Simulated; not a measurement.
## Molecular dynamics, with input and output: SiNH5ClOF (part 1 of 5)

System: SiNH5ClOF.
Method: RKS PBE/cc-pVDZ.

It belongs to a series of runs on one base structure; here: dynamics from the highest image of the converged band. Figures and captions count atoms from 1; the log counts them from 0 in places.

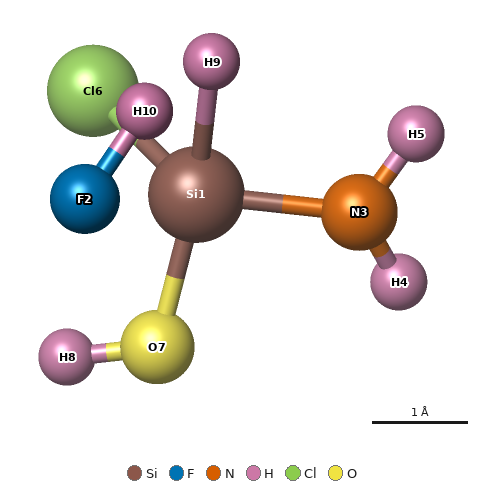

Fig. 1: The structure as given in the input (ball-and-stick view, seen at a tilt; atoms are numbered from 1 in the order of the input).

### The input
```yaml
crystal:
  periodic: [false, false, false]
  atoms:
    - { symbol: Si, position_ang: [0.207336, 0.15266, 0.007493] }
    - { symbol: F, position_ang: [-0.16588, 0.474568, 1.968041] }
    - { symbol: "N", position_ang: [1.787756, -0.126003, -0.624538] }
    - { symbol: H, position_ang: [1.936203, -0.976019, -1.177174] }
    - { symbol: H, position_ang: [2.342235, 0.661125, -0.96704] }
    - { symbol: Cl, position_ang: [-1.415423, 1.026699, -1.043588] }
    - { symbol: O, position_ang: [-0.274002, -1.459608, 0.180745] }
    - { symbol: H, position_ang: [-1.213847, -1.539207, 0.431807] }
    - { symbol: H, position_ang: [0.711449, 1.684264, 0.503202] }
    - { symbol: H, position_ang: [0.351774, 1.329221, 1.464152] }
basis:
  gaussian: { orbitals: cc-pVDZ }
hamiltonian:
  xc: pbe
md:
  timestep: 0.5
  n_steps: 200
  ensemble: nve
  temperature: 300.0
  initial_velocities: maxwell_boltzmann
  seed: 6196
```

Command:
```bash
dft run input.yaml --threads 2 --pin off --max-ram 3072MiB --backend cpu --events-out ev --progress --plain --runs-dir out
```

### Log
```
Engine: dft, aarch64-unknown-linux-gnu
Functional definition: PBE
  parameter kappa = 0.804
  parameter beta = 0.06672455060314922
  exchange = pbe_x(kappa = kappa, mu = beta*pi^2/3)
  correlation = pbe_c(beta = beta)
1261 factors; their error is unknown
mean field evaluation 1: about -26710.4133 eV, gradient 8.0e1 eV
mean field evaluation 2: about -26648.5872 eV, gradient 1.8e2 eV
mean field evaluation 4: about -26721.6704 eV, gradient 1.9e1 eV
mean field evaluation 8: about -26722.2701 eV, gradient 1.6e-1 eV
mean field evaluation 16: about -26722.2141 eV, gradient 5.6e-4 eV
mean field -26722.21413586 eV, -982.0232565255 hartree, gradient 5.2e-5 eV, S^2 0.000000; 0 other end points of the search recorded, 0 dependent functions left out
the calculation of the forces begins
reference -26722.21416933 eV, -982.0232577554 hartree; 30, 30 occupied and 73, 73 virtual orbitals, 1261 factors
md step     0: t =     0.00 fs  T =   300.0 K  F+E_penalty+E_count = -26722.21413586 eV  E_kin = 0.310224 eV  conserved = -26721.90391186 eV  (29 SCF iters)
these checks for a lower state are left out or cut short: starts, cluster_reference, orbital_swaps, neighbouring_geometries, increment
1261 factors; their error is unknown
mean field -26722.20961583 eV, -982.0230904176 hartree, gradient 8.9e-6 eV, S^2 0.000000; 0 other end points of the search recorded, 0 dependent functions left out
the calculation of the forces begins
reference -26722.20964930 eV, -982.0230916477 hartree; 30, 30 occupied and 73, 73 virtual orbitals, 1261 factors
md step     1: t =     0.50 fs  T =   295.7 K  F+E_penalty+E_count = -26722.20961583 eV  E_kin = 0.305774 eV  conserved = -26721.90384179 eV  (31 SCF iters)
[... from here on the SCF iterations and repeated set-up lines of each step are left out, up to the last step ...]
md step     2: t =     1.00 fs  T =   283.2 K  F+E_penalty+E_count = -26722.19650452 eV  E_kin = 0.292882 eV  conserved = -26721.90362240 eV  (31 SCF iters)
md step     3: t =     1.50 fs  T =   265.9 K  F+E_penalty+E_count = -26722.17826077 eV  E_kin = 0.274921 eV  conserved = -26721.90334010 eV  (31 SCF iters)
md step     4: t =     2.00 fs  T =   247.7 K  F+E_penalty+E_count = -26722.15928682 eV  E_kin = 0.256171 eV  conserved = -26721.90311613 eV  (31 SCF iters)
md step     5: t =     2.50 fs  T =   232.1 K  F+E_penalty+E_count = -26722.14306899 eV  E_kin = 0.240028 eV  conserved = -26721.90304074 eV  (31 SCF iters)
md step     6: t =     3.00 fs  T =   220.2 K  F+E_penalty+E_count = -26722.13080671 eV  E_kin = 0.227687 eV  conserved = -26721.90311951 eV  (31 SCF iters)
md step     7: t =     3.50 fs  T =   210.9 K  F+E_penalty+E_count = -26722.12131990 eV  E_kin = 0.218045 eV  conserved = -26721.90327470 eV  (31 SCF iters)
md step     8: t =     4.00 fs  T =   201.9 K  F+E_penalty+E_count = -26722.11220557 eV  E_kin = 0.208803 eV  conserved = -26721.90340260 eV  (31 SCF iters)
md step     9: t =     4.50 fs  T =   191.5 K  F+E_penalty+E_count = -26722.10143122 eV  E_kin = 0.198000 eV  conserved = -26721.90343146 eV  (32 SCF iters)
md step    10: t =     5.00 fs  T =   179.0 K  F+E_penalty+E_count = -26722.08846500 eV  E_kin = 0.185115 eV  conserved = -26721.90335020 eV  (31 SCF iters)
md step    11: t =     5.50 fs  T =   165.6 K  F+E_penalty+E_count = -26722.07449283 eV  E_kin = 0.171294 eV  conserved = -26721.90319860 eV  (31 SCF iters)
md step    12: t =     6.00 fs  T =   153.5 K  F+E_penalty+E_count = -26722.06181818 eV  E_kin = 0.158774 eV  conserved = -26721.90304451 eV  (31 SCF iters)
md step    13: t =     6.50 fs  T =   144.9 K  F+E_penalty+E_count = -26722.05281274 eV  E_kin = 0.149859 eV  conserved = -26721.90295417 eV  (31 SCF iters)
md step    14: t =     7.00 fs  T =   141.1 K  F+E_penalty+E_count = -26722.04886917 eV  E_kin = 0.145900 eV  conserved = -26721.90296897 eV  (32 SCF iters)
md step    15: t =     7.50 fs  T =   141.8 K  F+E_penalty+E_count = -26722.04974319 eV  E_kin = 0.146653 eV  conserved = -26721.90309048 eV  (31 SCF iters)
md step    16: t =     8.00 fs  T =   145.3 K  F+E_penalty+E_count = -26722.05352351 eV  E_kin = 0.150243 eV  conserved = -26721.90328007 eV  (31 SCF iters)
md step    17: t =     8.50 fs  T =   148.7 K  F+E_penalty+E_count = -26722.05723547 eV  E_kin = 0.153763 eV  conserved = -26721.90347264 eV  (32 SCF iters)
md step    18: t =     9.00 fs  T =   149.2 K  F+E_penalty+E_count = -26722.05786670 eV  E_kin = 0.154268 eV  conserved = -26721.90359881 eV  (30 SCF iters)
md step    19: t =     9.50 fs  T =   144.9 K  F+E_penalty+E_count = -26722.05347919 eV  E_kin = 0.149876 eV  conserved = -26721.90360310 eV  (31 SCF iters)
md step    20: t =    10.00 fs  T =   136.0 K  F+E_penalty+E_count = -26722.04406662 eV  E_kin = 0.140600 eV  conserved = -26721.90346699 eV  (32 SCF iters)
md step    21: t =    10.50 fs  T =   124.3 K  F+E_penalty+E_count = -26722.03181181 eV  E_kin = 0.128585 eV  conserved = -26721.90322694 eV  (32 SCF iters)
md step    22: t =    11.00 fs  T =   113.6 K  F+E_penalty+E_count = -26722.02048937 eV  E_kin = 0.117517 eV  conserved = -26721.90297232 eV  (32 SCF iters)
md step    23: t =    11.50 fs  T =   107.6 K  F+E_penalty+E_count = -26722.01406059 eV  E_kin = 0.111248 eV  conserved = -26721.90281237 eV  (31 SCF iters)
md step    24: t =    12.00 fs  T =   108.5 K  F+E_penalty+E_count = -26722.01500258 eV  E_kin = 0.112187 eV  conserved = -26721.90281552 eV  (31 SCF iters)
md step    25: t =    12.50 fs  T =   116.3 K  F+E_penalty+E_count = -26722.02327797 eV  E_kin = 0.120313 eV  conserved = -26721.90296515 eV  (31 SCF iters)
md step    26: t =    13.00 fs  T =   129.0 K  F+E_penalty+E_count = -26722.03659432 eV  E_kin = 0.133426 eV  conserved = -26721.90316856 eV  (31 SCF iters)
md step    27: t =    13.50 fs  T =   143.6 K  F+E_penalty+E_count = -26722.05179933 eV  E_kin = 0.148481 eV  conserved = -26721.90331823 eV  (31 SCF iters)
md step    28: t =    14.00 fs  T =   157.8 K  F+E_penalty+E_count = -26722.06653301 eV  E_kin = 0.163182 eV  conserved = -26721.90335079 eV  (31 SCF iters)
md step    29: t =    14.50 fs  T =   171.1 K  F+E_penalty+E_count = -26722.08022689 eV  E_kin = 0.176955 eV  conserved = -26721.90327197 eV  (31 SCF iters)
md step    30: t =    15.00 fs  T =   184.6 K  F+E_penalty+E_count = -26722.09405094 eV  E_kin = 0.190908 eV  conserved = -26721.90314323 eV  (32 SCF iters)
md step    31: t =    15.50 fs  T =   200.1 K  F+E_penalty+E_count = -26722.11000304 eV  E_kin = 0.206959 eV  conserved = -26721.90304400 eV  (31 SCF iters)
md step    32: t =    16.00 fs  T =   219.2 K  F+E_penalty+E_count = -26722.12969263 eV  E_kin = 0.226658 eV  conserved = -26721.90303467 eV  (30 SCF iters)
md step    33: t =    16.50 fs  T =   242.0 K  F+E_penalty+E_count = -26722.15340827 eV  E_kin = 0.250278 eV  conserved = -26721.90313029 eV  (29 SCF iters)
md step    34: t =    17.00 fs  T =   267.5 K  F+E_penalty+E_count = -26722.17988173 eV  E_kin = 0.276587 eV  conserved = -26721.90329447 eV  (29 SCF iters)
md step    35: t =    17.50 fs  T =   293.4 K  F+E_penalty+E_count = -26722.20684166 eV  E_kin = 0.303388 eV  conserved = -26721.90345411 eV  (30 SCF iters)
md step    36: t =    18.00 fs  T =   317.8 K  F+E_penalty+E_count = -26722.23212435 eV  E_kin = 0.328595 eV  conserved = -26721.90352922 eV  (30 SCF iters)
md step    37: t =    18.50 fs  T =   339.8 K  F+E_penalty+E_count = -26722.25487251 eV  E_kin = 0.351402 eV  conserved = -26721.90347063 eV  (30 SCF iters)
md step    38: t =    19.00 fs  T =   360.7 K  F+E_penalty+E_count = -26722.27624786 eV  E_kin = 0.372957 eV  conserved = -26721.90329118 eV  (29 SCF iters)
md step    39: t =    19.50 fs  T =   383.1 K  F+E_penalty+E_count = -26722.29919082 eV  E_kin = 0.396119 eV  conserved = -26721.90307207 eV  (29 SCF iters)
md step    40: t =    20.00 fs  T =   410.3 K  F+E_penalty+E_count = -26722.32716913 eV  E_kin = 0.424244 eV  conserved = -26721.90292524 eV  (30 SCF iters)
md step    41: t =    20.50 fs  T =   444.4 K  F+E_penalty+E_count = -26722.36248053 eV  E_kin = 0.459549 eV  conserved = -26721.90293154 eV  (30 SCF iters)
md step    42: t =    21.00 fs  T =   485.4 K  F+E_penalty+E_count = -26722.40503238 eV  E_kin = 0.501937 eV  conserved = -26721.90309584 eV  (30 SCF iters)
md step    43: t =    21.50 fs  T =   530.8 K  F+E_penalty+E_count = -26722.45226916 eV  E_kin = 0.548923 eV  conserved = -26721.90334640 eV  (30 SCF iters)
md step    44: t =    22.00 fs  T =   577.0 K  F+E_penalty+E_count = -26722.50027328 eV  E_kin = 0.596703 eV  conserved = -26721.90357067 eV  (31 SCF iters)
md step    45: t =    22.50 fs  T =   620.7 K  F+E_penalty+E_count = -26722.54551174 eV  E_kin = 0.641846 eV  conserved = -26721.90366582 eV  (30 SCF iters)
md step    46: t =    23.00 fs  T =   660.4 K  F+E_penalty+E_count = -26722.58644455 eV  E_kin = 0.682859 eV  conserved = -26721.90358521 eV  (29 SCF iters)
md step    47: t =    23.50 fs  T =   697.1 K  F+E_penalty+E_count = -26722.62425793 eV  E_kin = 0.720895 eV  conserved = -26721.90336304 eV  (30 SCF iters)
md step    48: t =    24.00 fs  T =   734.2 K  F+E_penalty+E_count = -26722.66234614 eV  E_kin = 0.759243 eV  conserved = -26721.90310351 eV  (30 SCF iters)
md step    49: t =    24.50 fs  T =   775.4 K  F+E_penalty+E_count = -26722.70471933 eV  E_kin = 0.801783 eV  conserved = -26721.90293646 eV  (29 SCF iters)
md step    50: t =    25.00 fs  T =   823.0 K  F+E_penalty+E_count = -26722.75400594 eV  E_kin = 0.851043 eV  conserved = -26721.90296342 eV  (29 SCF iters)
md step    51: t =    25.50 fs  T =   876.8 K  F+E_penalty+E_count = -26722.80991831 eV  E_kin = 0.906712 eV  conserved = -26721.90320586 eV  (30 SCF iters)
md step    52: t =    26.00 fs  T =   933.6 K  F+E_penalty+E_count = -26722.86898050 eV  E_kin = 0.965406 eV  conserved = -26721.90357411 eV  (30 SCF iters)
md step    53: t =    26.50 fs  T =   988.4 K  F+E_penalty+E_count = -26722.92597420 eV  E_kin = 1.022098 eV  conserved = -26721.90387653 eV  (30 SCF iters)
md step    54: t =    27.00 fs  T =  1037.6 K  F+E_penalty+E_count = -26722.97687450 eV  E_kin = 1.072970 eV  conserved = -26721.90390468 eV  (30 SCF iters)
md step    55: t =    27.50 fs  T =  1081.4 K  F+E_penalty+E_count = -26723.02186152 eV  E_kin = 1.118255 eV  conserved = -26721.90360604 eV  (29 SCF iters)
md step    56: t =    28.00 fs  T =  1124.3 K  F+E_penalty+E_count = -26723.06584256 eV  E_kin = 1.162624 eV  conserved = -26721.90321828 eV  (29 SCF iters)
md step    57: t =    28.50 fs  T =  1171.8 K  F+E_penalty+E_count = -26723.11479749 eV  E_kin = 1.211686 eV  conserved = -26721.90311170 eV  (29 SCF iters)
md step    58: t =    29.00 fs  T =  1225.2 K  F+E_penalty+E_count = -26723.17040189 eV  E_kin = 1.267000 eV  conserved = -26721.90340169 eV  (28 SCF iters)
md step    59: t =    29.50 fs  T =  1280.9 K  F+E_penalty+E_count = -26723.22839002 eV  E_kin = 1.324572 eV  conserved = -26721.90381760 eV  (29 SCF iters)
md step    60: t =    30.00 fs  T =  1333.0 K  F+E_penalty+E_count = -26723.28241774 eV  E_kin = 1.378386 eV  conserved = -26721.90403206 eV  (30 SCF iters)
md step    61: t =    30.50 fs  T =  1378.0 K  F+E_penalty+E_count = -26723.32892401 eV  E_kin = 1.424953 eV  conserved = -26721.90397126 eV  (29 SCF iters)
md step    62: t =    31.00 fs  T =  1416.4 K  F+E_penalty+E_count = -26723.36847776 eV  E_kin = 1.464698 eV  conserved = -26721.90377958 eV  (29 SCF iters)
md step    63: t =    31.50 fs  T =  1450.8 K  F+E_penalty+E_count = -26723.40384641 eV  E_kin = 1.500230 eV  conserved = -26721.90361680 eV  (30 SCF iters)
md step    64: t =    32.00 fs  T =  1483.5 K  F+E_penalty+E_count = -26723.43757125 eV  E_kin = 1.534013 eV  conserved = -26721.90355818 eV  (29 SCF iters)
md step    65: t =    32.50 fs  T =  1515.4 K  F+E_penalty+E_count = -26723.47066251 eV  E_kin = 1.567044 eV  conserved = -26721.90361834 eV  (30 SCF iters)
md step    66: t =    33.00 fs  T =  1545.8 K  F+E_penalty+E_count = -26723.50224261 eV  E_kin = 1.598444 eV  conserved = -26721.90379861 eV  (29 SCF iters)
md step    67: t =    33.50 fs  T =  1571.9 K  F+E_penalty+E_count = -26723.52954135 eV  E_kin = 1.625461 eV  conserved = -26721.90408009 eV  (29 SCF iters)
md step    68: t =    34.00 fs  T =  1589.8 K  F+E_penalty+E_count = -26723.54833770 eV  E_kin = 1.643966 eV  conserved = -26721.90437146 eV  (29 SCF iters)
md step    69: t =    34.50 fs  T =  1595.7 K  F+E_penalty+E_count = -26723.55452801 eV  E_kin = 1.650040 eV  conserved = -26721.90448752 eV  (30 SCF iters)
md step    70: t =    35.00 fs  T =  1588.6 K  F+E_penalty+E_count = -26723.54696942 eV  E_kin = 1.642720 eV  conserved = -26721.90424969 eV  (29 SCF iters)
md step    71: t =    35.50 fs  T =  1572.6 K  F+E_penalty+E_count = -26723.52993218 eV  E_kin = 1.626222 eV  conserved = -26721.90371037 eV  (30 SCF iters)
md step    72: t =    36.00 fs  T =  1555.7 K  F+E_penalty+E_count = -26723.51196032 eV  E_kin = 1.608704 eV  conserved = -26721.90325597 eV  (29 SCF iters)
md step    73: t =    36.50 fs  T =  1544.1 K  F+E_penalty+E_count = -26723.50002963 eV  E_kin = 1.596736 eV  conserved = -26721.90329379 eV  (29 SCF iters)
md step    74: t =    37.00 fs  T =  1537.5 K  F+E_penalty+E_count = -26723.49370905 eV  E_kin = 1.589933 eV  conserved = -26721.90377612 eV  (29 SCF iters)
md step    75: t =    37.50 fs  T =  1529.5 K  F+E_penalty+E_count = -26723.48589823 eV  E_kin = 1.581669 eV  conserved = -26721.90422923 eV  (29 SCF iters)
md step    76: t =    38.00 fs  T =  1513.9 K  F+E_penalty+E_count = -26723.46971884 eV  E_kin = 1.565466 eV  conserved = -26721.90425291 eV  (30 SCF iters)
md step    77: t =    38.50 fs  T =  1490.0 K  F+E_penalty+E_count = -26723.44460466 eV  E_kin = 1.540786 eV  conserved = -26721.90381841 eV  (29 SCF iters)
md step    78: t =    39.00 fs  T =  1463.9 K  F+E_penalty+E_count = -26723.41701167 eV  E_kin = 1.513839 eV  conserved = -26721.90317244 eV  (29 SCF iters)
md step    79: t =    39.50 fs  T =  1445.0 K  F+E_penalty+E_count = -26723.39681766 eV  E_kin = 1.494200 eV  conserved = -26721.90261752 eV  (31 SCF iters)
md step    80: t =    40.00 fs  T =  1441.1 K  F+E_penalty+E_count = -26723.39263067 eV  E_kin = 1.490262 eV  conserved = -26721.90236868 eV  (31 SCF iters)
md step    81: t =    40.50 fs  T =  1456.2 K  F+E_penalty+E_count = -26723.40835365 eV  E_kin = 1.505859 eV  conserved = -26721.90249500 eV  (31 SCF iters)
md step    82: t =    41.00 fs  T =  1488.4 K  F+E_penalty+E_count = -26723.44203550 eV  E_kin = 1.539115 eV  conserved = -26721.90292017 eV  (29 SCF iters)
md step    83: t =    41.50 fs  T =  1531.4 K  F+E_penalty+E_count = -26723.48705708 eV  E_kin = 1.583597 eV  conserved = -26721.90346032 eV  (29 SCF iters)
md step    84: t =    42.00 fs  T =  1577.4 K  F+E_penalty+E_count = -26723.53508249 eV  E_kin = 1.631209 eV  conserved = -26721.90387367 eV  (30 SCF iters)
md step    85: t =    42.50 fs  T =  1620.7 K  F+E_penalty+E_count = -26723.57991831 eV  E_kin = 1.675985 eV  conserved = -26721.90393337 eV  (30 SCF iters)
md step    86: t =    43.00 fs  T =  1660.8 K  F+E_penalty+E_count = -26723.62095615 eV  E_kin = 1.717382 eV  conserved = -26721.90357422 eV  (30 SCF iters)
md step    87: t =    43.50 fs  T =  1702.8 K  F+E_penalty+E_count = -26723.66387659 eV  E_kin = 1.760817 eV  conserved = -26721.90305982 eV  (31 SCF iters)
md step    88: t =    44.00 fs  T =  1753.8 K  F+E_penalty+E_count = -26723.71643483 eV  E_kin = 1.813553 eV  conserved = -26721.90288196 eV  (31 SCF iters)
md step    89: t =    44.50 fs  T =  1816.0 K  F+E_penalty+E_count = -26723.78117174 eV  E_kin = 1.877874 eV  conserved = -26721.90329793 eV  (31 SCF iters)
md step    90: t =    45.00 fs  T =  1883.5 K  F+E_penalty+E_count = -26723.85171507 eV  E_kin = 1.947685 eV  conserved = -26721.90402966 eV  (30 SCF iters)
md step    91: t =    45.50 fs  T =  1945.9 K  F+E_penalty+E_count = -26723.91676952 eV  E_kin = 2.012191 eV  conserved = -26721.90457811 eV  (29 SCF iters)
md step    92: t =    46.00 fs  T =  1994.8 K  F+E_penalty+E_count = -26723.96748773 eV  E_kin = 2.062793 eV  conserved = -26721.90469474 eV  (30 SCF iters)
md step    93: t =    46.50 fs  T =  2027.9 K  F+E_penalty+E_count = -26724.00147778 eV  E_kin = 2.097016 eV  conserved = -26721.90446209 eV  (30 SCF iters)
md step    94: t =    47.00 fs  T =  2048.0 K  F+E_penalty+E_count = -26724.02188762 eV  E_kin = 2.117796 eV  conserved = -26721.90409192 eV  (30 SCF iters)
md step    95: t =    47.50 fs  T =  2060.3 K  F+E_penalty+E_count = -26724.03423930 eV  E_kin = 2.130475 eV  conserved = -26721.90376471 eV  (30 SCF iters)
md step    96: t =    48.00 fs  T =  2069.4 K  F+E_penalty+E_count = -26724.04350780 eV  E_kin = 2.139915 eV  conserved = -26721.90359272 eV  (31 SCF iters)
md step    97: t =    48.50 fs  T =  2077.8 K  F+E_penalty+E_count = -26724.05221732 eV  E_kin = 2.148582 eV  conserved = -26721.90363562 eV  (31 SCF iters)
md step    98: t =    49.00 fs  T =  2084.5 K  F+E_penalty+E_count = -26724.05946955 eV  E_kin = 2.155575 eV  conserved = -26721.90389446 eV  (29 SCF iters)
md step    99: t =    49.50 fs  T =  2085.7 K  F+E_penalty+E_count = -26724.06105341 eV  E_kin = 2.156788 eV  conserved = -26721.90426529 eV  (31 SCF iters)
md step   100: t =    50.00 fs  T =  2076.0 K  F+E_penalty+E_count = -26724.05123783 eV  E_kin = 2.146718 eV  conserved = -26721.90451965 eV  (29 SCF iters)
md step   101: t =    50.50 fs  T =  2052.0 K  F+E_penalty+E_count = -26724.02635664 eV  E_kin = 2.121951 eV  conserved = -26721.90440560 eV  (31 SCF iters)
md step   102: t =    51.00 fs  T =  2015.9 K  F+E_penalty+E_count = -26723.98844701 eV  E_kin = 2.084553 eV  conserved = -26721.90389380 eV  (30 SCF iters)
md step   103: t =    51.50 fs  T =  1974.7 K  F+E_penalty+E_count = -26723.94536818 eV  E_kin = 2.042035 eV  conserved = -26721.90333349 eV  (30 SCF iters)
md step   104: t =    52.00 fs  T =  1936.3 K  F+E_penalty+E_count = -26723.90547871 eV  E_kin = 2.002287 eV  conserved = -26721.90319122 eV  (30 SCF iters)
md step   105: t =    52.50 fs  T =  1902.5 K  F+E_penalty+E_count = -26723.87088884 eV  E_kin = 1.967349 eV  conserved = -26721.90353992 eV  (31 SCF iters)
md step   106: t =    53.00 fs  T =  1868.7 K  F+E_penalty+E_count = -26723.83639828 eV  E_kin = 1.932411 eV  conserved = -26721.90398679 eV  (31 SCF iters)
md step   107: t =    53.50 fs  T =  1828.7 K  F+E_penalty+E_count = -26723.79513053 eV  E_kin = 1.890999 eV  conserved = -26721.90413113 eV  (31 SCF iters)
md step   108: t =    54.00 fs  T =  1780.0 K  F+E_penalty+E_count = -26723.74454598 eV  E_kin = 1.840644 eV  conserved = -26721.90390188 eV  (31 SCF iters)
md step   109: t =    54.50 fs  T =  1725.5 K  F+E_penalty+E_count = -26723.68780074 eV  E_kin = 1.784314 eV  conserved = -26721.90348656 eV  (31 SCF iters)
md step   110: t =    55.00 fs  T =  1671.0 K  F+E_penalty+E_count = -26723.63110477 eV  E_kin = 1.727988 eV  conserved = -26721.90311682 eV  (31 SCF iters)
md step   111: t =    55.50 fs  T =  1621.9 K  F+E_penalty+E_count = -26723.58014432 eV  E_kin = 1.677198 eV  conserved = -26721.90294596 eV  (31 SCF iters)
md step   112: t =    56.00 fs  T =  1580.7 K  F+E_penalty+E_count = -26723.53757616 eV  E_kin = 1.634550 eV  conserved = -26721.90302598 eV  (31 SCF iters)
```

Cost: the PBE/cc-pVDZ dynamics run behind this (10 atoms in its input) took 6.7 min (wall time) on 2 threads of Arm Neoverse V1, with a peak memory of 0.15 GiB. The host was shared with other jobs. The program was a development build.
